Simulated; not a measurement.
GeBH3Cl2 (charge +1): geometry relaxation

GeBH3Cl2, charge +1, multiplicity 2, computed with B3LYP/def2-SVP, UKS.

The geometry comes from this level: PBE0-D4/def2-TZVP. Figures and captions count atoms from 1; the log counts them from 0 in places.

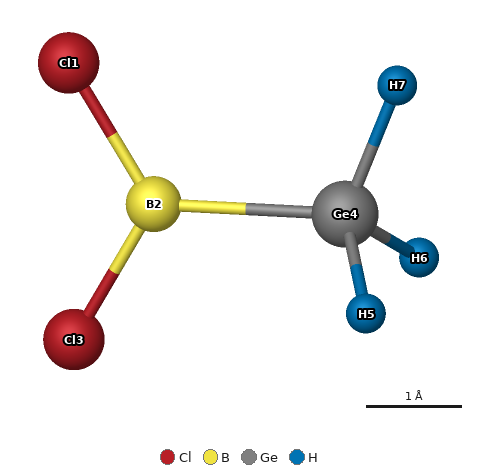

Fig. 1: The structure as given in the input (ball-and-stick view, seen at a tilt; atoms are numbered from 1 in the order of the input). Sticks mark near contacts.

Input
```yaml
crystal:
  periodic: [false, false, false]
  atoms:
    - symbol: Cl
      position_ang: [1.749500, -1.428200, 1.208700]
    - symbol: B
      position_ang: [0.206400, -1.021900, 0.511500]
    - symbol: Cl
      position_ang: [-1.082400, -2.191800, 0.604700]
    - symbol: Ge
      position_ang: [-0.123100, 0.798500, -0.412200]
    - symbol: H
      position_ang: [-0.556200, 0.560600, -1.868300]
    - symbol: H
      position_ang: [-1.266100, 1.534300, 0.306700]
    - symbol: H
      position_ang: [1.133300, 1.680500, -0.396700]
basis:
  gaussian:
    orbitals: def2-SVP
total_charge: 1
relax: {}
hamiltonian:
  xc: {name: B3LYP}
magnetization:
  spin_polarized: true
  initial_magnetization: 1
```

Command:
```bash
dft run job.yaml --threads 1 --pin off --max-ram 3480MiB --events-out events.jsonl --progress --plain --runs-dir runs
```

What the program printed
```
The last accepted step is kept in runs//last_step.txt (removed where the run ends without a failure and the disk answers)
Functional definition: B3LYP
  name "B3LYP"
  parameter a0 = 0.2
  parameter ax = 0.72
  parameter ac = 0.81
  exchange = (1 - a0 - ax)*slater_x + ax*b88_x + a0*exact_x
  correlation = (1 - ac)*vwn_rpa_c + ac*lyp_c
1015 factors; integrals over basis functions are off by at most 3.1e-4 eV
mean field evaluation 1: about -82265.9677 eV, gradient 1.5e1 eV
mean field evaluation 2: about -82266.2880 eV, gradient 1.3e1 eV
mean field evaluation 4: about -82266.9725 eV, gradient 1.2e0 eV
mean field evaluation 8: about -82267.0055 eV, gradient 9.8e-2 eV
mean field evaluation 16: about -82267.0056 eV, gradient 2.3e-4 eV
mean field -82267.00555500 eV, -3023.2566915672 hartree, gradient 5.1e-5 eV, S^2 0.752555; 4 other end points of the search recorded, 0 dependent functions left out
the calculation of the forces begins
reference -82267.00579912 eV, -3023.2567005383 hartree; 37, 36 occupied and 60, 61 virtual orbitals, 1015 factors
relax step   1: F+E_penalty+E_count = -82267.00555500 eV  Δ(F+E_penalty+E_count) = +0.000e0 eV  max|allowed force component| = 3.503e0 eV/Å  Δτ_max = 0.0000 Å  (60 SCF iters, accepted)
these checks for a lower state are left out or cut short: starts, cluster_reference, orbital_swaps, neighbouring_geometries, increment
1015 factors; integrals over basis functions are off by at most 2.8e-4 eV
mean field evaluation 32: about -82267.5348 eV, gradient 4.0e-1 eV
mean field -82267.54025685 eV, -3023.2763414976 hartree, gradient 2.5e-5 eV, S^2 0.752199; 0 other end points of the search recorded, 0 dependent functions left out
the calculation of the forces begins
reference -82267.54049818 eV, -3023.2763503665 hartree; 37, 36 occupied and 60, 61 virtual orbitals, 1015 factors
relax step   2: F+E_penalty+E_count = -82267.54025685 eV  Δ(F+E_penalty+E_count) = -5.347e-1 eV  max|allowed force component| = 2.107e0 eV/Å  Δτ_max = 0.1949 Å  (35 SCF iters, accepted)
these checks for a lower state are left out or cut short: starts, cluster_reference, orbital_swaps, neighbouring_geometries, increment
1015 factors; integrals over basis functions are off by at most 3.3e-4 eV
mean field -82267.72178654 eV, -3023.2830125908 hartree, gradient 2.5e-5 eV, S^2 0.751855; 0 other end points of the search recorded, 0 dependent functions left out
the calculation of the forces begins
reference -82267.72203184 eV, -3023.2830216052 hartree; 37, 36 occupied and 60, 61 virtual orbitals, 1015 factors
relax step   3: F+E_penalty+E_count = -82267.72178654 eV  Δ(F+E_penalty+E_count) = -1.815e-1 eV  max|allowed force component| = 6.133e-1 eV/Å  Δτ_max = 0.1463 Å  (33 SCF iters, accepted)
these checks for a lower state are left out or cut short: starts, cluster_reference, orbital_swaps, neighbouring_geometries, increment
1015 factors; integrals over basis functions are off by at most 3.8e-4 eV
mean field -82267.74917211 eV, -3023.2840189918 hartree, gradient 1.3e-5 eV, S^2 0.751742; 0 other end points of the search recorded, 0 dependent functions left out
the calculation of the forces begins
reference -82267.74941638 eV, -3023.2840279688 hartree; 37, 36 occupied and 60, 61 virtual orbitals, 1015 factors
relax step   4: F+E_penalty+E_count = -82267.74917211 eV  Δ(F+E_penalty+E_count) = -2.739e-2 eV  max|allowed force component| = 1.103e-1 eV/Å  Δτ_max = 0.0807 Å  (33 SCF iters, accepted)
these checks for a lower state are left out or cut short: starts, cluster_reference, orbital_swaps, neighbouring_geometries, increment
1015 factors; integrals over basis functions are off by at most 3.7e-4 eV
mean field -82267.75294425 eV, -3023.2841576155 hartree, gradient 1.3e-5 eV, S^2 0.751732; 0 other end points of the search recorded, 0 dependent functions left out
the calculation of the forces begins
reference -82267.75318877 eV, -3023.2841666014 hartree; 37, 36 occupied and 60, 61 virtual orbitals, 1015 factors
relax step   5: F+E_penalty+E_count = -82267.75294425 eV  Δ(F+E_penalty+E_count) = -3.772e-3 eV  max|allowed force component| = 8.879e-3 eV/Å  Δτ_max = 0.0286 Å  (33 SCF iters, accepted)
1015 factors; integrals over basis functions are off by at most 3.7e-4 eV
mean field evaluation 64: about -82267.7282 eV, gradient 3.5e-1 eV
```

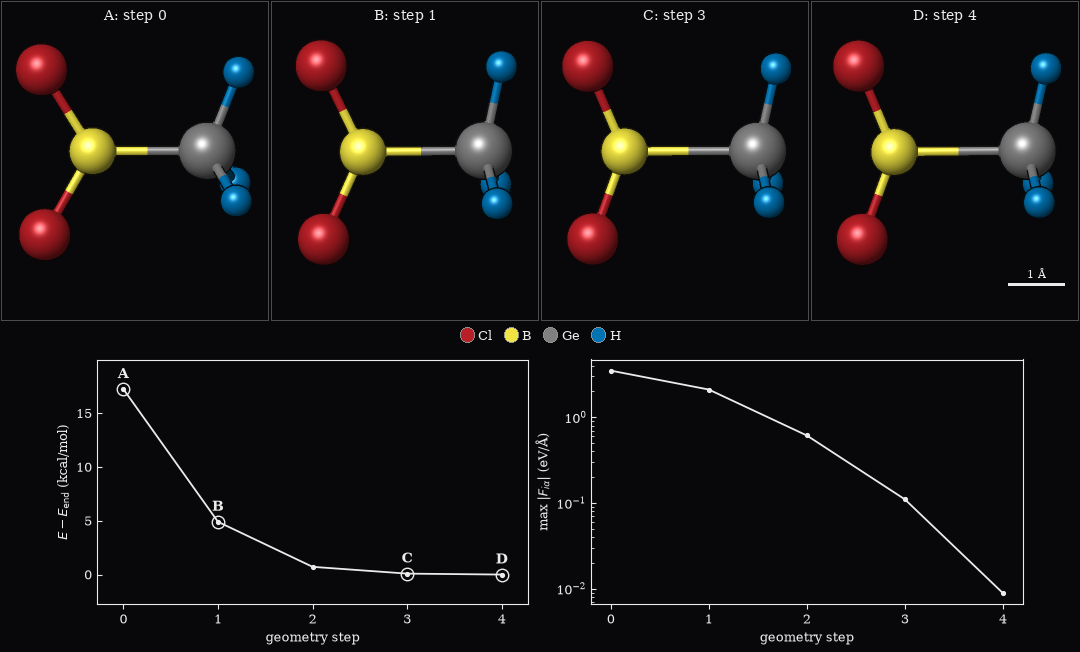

Fig. 2: Frames of the relaxation (ball-and-stick view, seen on its broad side) above the curves, on which the letters mark them (the first geometry is step 0 here and step 1 in the log).

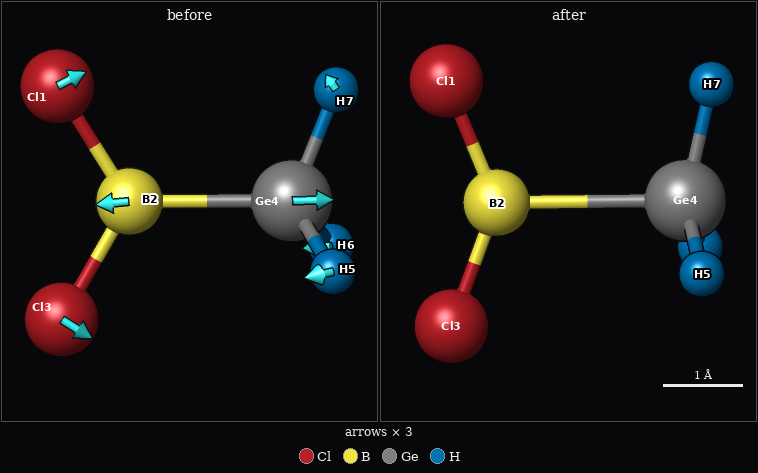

Fig. 3: Before (left) and after (right) the relaxation, at one scale (ball-and-stick view, seen on its broad side). The teal arrows give the displacements, magnified 3 times. The energy falls by 17.2 kcal/mol in 4 geometry steps. Largest force component: 3.5 eV/Å at the start, 0.0089 eV/Å at the end. The atom that moves furthest after the best rigid fit is Ge4 (0.19 Å). By element the largest moves are Ge 0.19 Å, Cl 0.16 Å, B 0.15 Å, H 0.14 Å. Distances before and after: B2–Ge4 2.068 → 2.404 Å, B2–Cl3 1.743 → 1.687 Å, Ge4–H5 1.538 → 1.531 Å. Among the angles that change: Cl1–B2–Cl3 118.5° → 137.8°, B2–Ge4–H5 109.4° → 97.2°, Cl1–B2–Ge4 121.7° → 111.7°. (Atoms are counted from 1 in the order of the input.)

```
mean field -82267.75294425 eV, -3023.2841576155 hartree, gradient 1.3e-5 eV, S^2 0.751732; 1 other end points of the search recorded, 0 dependent functions left out
the calculation of the forces begins
reference -82267.75318877 eV, -3023.2841666014 hartree; 37, 36 occupied and 60, 61 virtual orbitals, 1015 factors
Total energy: -82267.75318877 eV, -3023.2841666014 hartree
Atom 0 at     1.790445    -1.297634     1.164774 Å, force    -0.000768     0.005125    -0.001353 eV/Å
Atom 1 at     0.215215    -1.157927     0.576395 Å, force     0.006750     0.008116    -0.004340 eV/Å
Atom 2 at    -1.187236    -2.094747     0.526421 Å, force    -0.003444    -0.002888     0.001455 eV/Å
Atom 3 at    -0.148032     0.963119    -0.494383 Å, force    -0.002688    -0.008809     0.003827 eV/Å
Atom 4 at    -0.534943     0.418907    -1.872495 Å, force     0.001559     0.001437    -0.007402 eV/Å
Atom 5 at    -1.281783     1.444170     0.415835 Å, force    -0.002239     0.005898     0.003770 eV/Å
Atom 6 at     1.207735     1.656112    -0.362147 Å, force     0.000831    -0.008879     0.004044 eV/Å
Dipole moment:    -0.016837     0.123233    -0.060573 e Å
```

Trajectory as extended XYZ (Å, eV, eV/Å), 5 frames, from step=1 to step=5
```
7
Properties=species:S:1:pos:R:3:forces:R:3 step=1 energy=-82267.00555
Cl    1.7495   -1.4282    1.2087   -0.3438   0.9877  -0.5570
B     0.2064   -1.0219    0.5115    0.5257  -3.5031   1.7442
Cl   -1.0824   -2.1918    0.6047    0.0149   1.0568  -0.4681
Ge   -0.1231    0.7985   -0.4122   -0.4313   2.7681  -1.3825
H    -0.5562    0.5606   -1.8683    0.0502  -0.5655   0.0114
H    -1.2661    1.5343    0.3067   -0.0793  -0.3894   0.4074
H     1.1333    1.6805   -0.3967    0.2636  -0.3546   0.2446
7
Properties=species:S:1:pos:R:3:forces:R:3 step=2 energy=-82267.54026
Cl    1.7893   -1.2555    1.1446   -0.9408   0.3304  -0.4597
B     0.1917   -1.0191    0.5063    0.3026  -2.1070   1.0393
Cl   -1.1874   -2.0739    0.5168    0.7507   0.7819  -0.0969
Ge   -0.1392    0.9037   -0.4646   -0.2141   1.0661  -0.5475
H    -0.5395    0.3676   -1.8846    0.1514   0.2206   0.4980
H    -1.3035    1.4149    0.4562    0.4254  -0.1551  -0.3395
H     1.2500    1.5943   -0.3202   -0.4752  -0.1368  -0.0937
7
Properties=species:S:1:pos:R:3:forces:R:3 step=3 energy=-82267.72179
Cl    1.7929   -1.3163    1.1751   -0.6133   0.1750  -0.2911
B     0.1993   -1.1530    0.5648    0.1169  -0.5996   0.3276
Cl   -1.1885   -2.1564    0.5554    0.5117   0.5248  -0.0724
Ge   -0.1421    0.9745   -0.4976   -0.1082   0.0516  -0.0579
H    -0.5316    0.4337   -1.8924    0.0571   0.0589   0.2126
H    -1.2855    1.4662    0.4198    0.1699  -0.0945  -0.1264
H     1.2168    1.6834   -0.3707   -0.1340  -0.1162   0.0076
7
Properties=species:S:1:pos:R:3:forces:R:3 step=4 energy=-82267.74917
Cl    1.7938   -1.3179    1.1617    0.0097   0.0664   0.0347
B     0.2136   -1.1405    0.5991    0.0935  -0.0570  -0.1103
Cl   -1.1775   -2.0883    0.5135   -0.1065  -0.0184   0.0335
Ge   -0.1530    0.9674   -0.4987    0.0083  -0.0418   0.0503
H    -0.5353    0.4156   -1.8735   -0.0097  -0.0025  -0.0164
H    -1.2832    1.4413    0.4169   -0.0318   0.0317   0.0040
H     1.2030    1.6543   -0.3645    0.0365   0.0217   0.0041
7
Properties=species:S:1:pos:R:3:forces:R:3 step=5 energy=-82267.75294
Cl    1.7904   -1.2976    1.1648   -0.0008   0.0051  -0.0014
B     0.2152   -1.1579    0.5764    0.0067   0.0081  -0.0043
Cl   -1.1872   -2.0947    0.5264   -0.0034  -0.0029   0.0015
Ge   -0.1480    0.9631   -0.4944   -0.0027  -0.0088   0.0038
H    -0.5349    0.4189   -1.8725    0.0016   0.0014  -0.0074
H    -1.2818    1.4442    0.4158   -0.0022   0.0059   0.0038
H     1.2077    1.6561   -0.3621    0.0008  -0.0089   0.0040
```

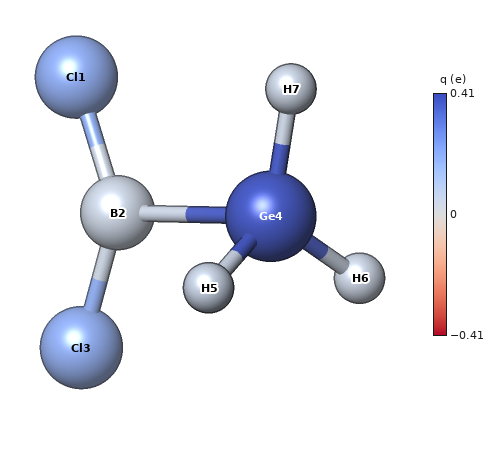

Fig. 4: Mulliken charges, as the colour of each atom (ball-and-stick view, seen at a tilt; atoms are numbered from 1 in the order of the input). By element: Cl +0.22, B +0.04, Ge +0.39 and H +0.04 e.

Key numbers

```csv
quantity,value
outcome,converged
total energy,−3023.284167 hartree
basis functions,97
largest force,0.011 eV/Å
⟨S²⟩,0.752
SCF solution under orbital rotations,stable
hardware,"1 thread of Intel Xeon @ 2.50GHz (Skylake/Cascade Lake), 12 GiB of memory available, shared host"
wall time,77 s
peak memory,0.34 GiB
```
